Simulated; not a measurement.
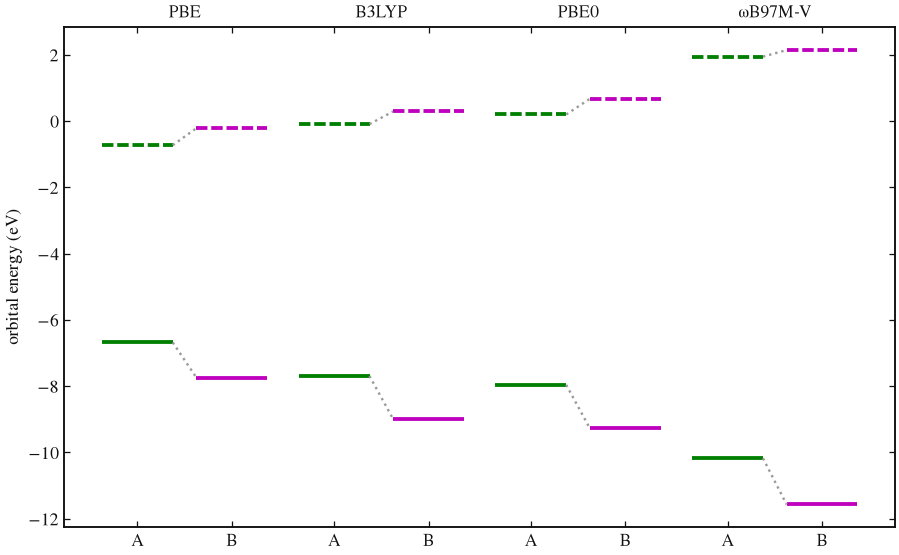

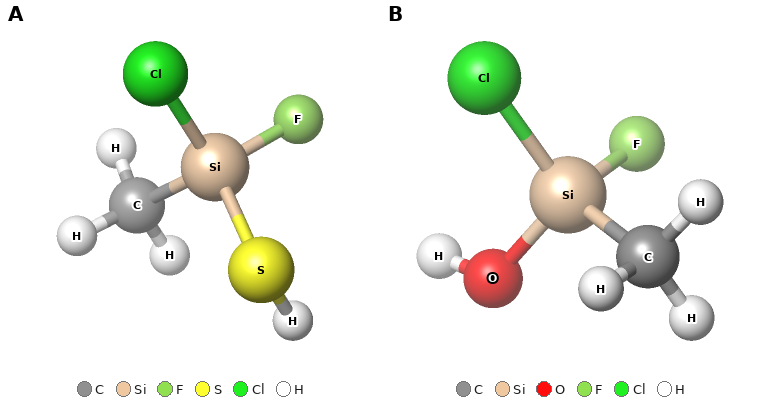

One change: A, CH₄ClFSSi (SMILES C[Si@](F)(S)Cl), becomes B, CH₄ClFOSi (SMILES C[Si@](O)(F)Cl). SH on Si is replaced by OH. HOMO (solid) and LUMO (dashed) computed in def2-TZVPP at PBE0-D4/def2-TZVP geometries, both minima by their frequencies, gas phase. Empty levels above zero depend strongly on the basis.

> What does the change do to HOMO and LUMO?

PBE: the HOMO falls by 1.06 eV, the LUMO rises by 0.51 eV, and the separation goes from 5.95 to 7.52 eV. B3LYP: the HOMO falls by 1.30 eV, the LUMO rises by 0.38 eV, and the separation goes from 7.60 to 9.28 eV. PBE0: the HOMO falls by 1.31 eV, the LUMO rises by 0.47 eV, and the separation goes from 8.16 to 9.95 eV. ωB97M-V: the HOMO falls by 1.39 eV, the LUMO rises by 0.20 eV, and the separation goes from 12.12 to 13.71 eV.

> Do the functionals agree on the effect?

They agree on the direction for both levels; the HOMO shift lies between −1.39 and −1.06 eV and the LUMO shift between 0.20 and 0.51 eV, while the separations themselves differ by up to 6.2 eV between functionals.
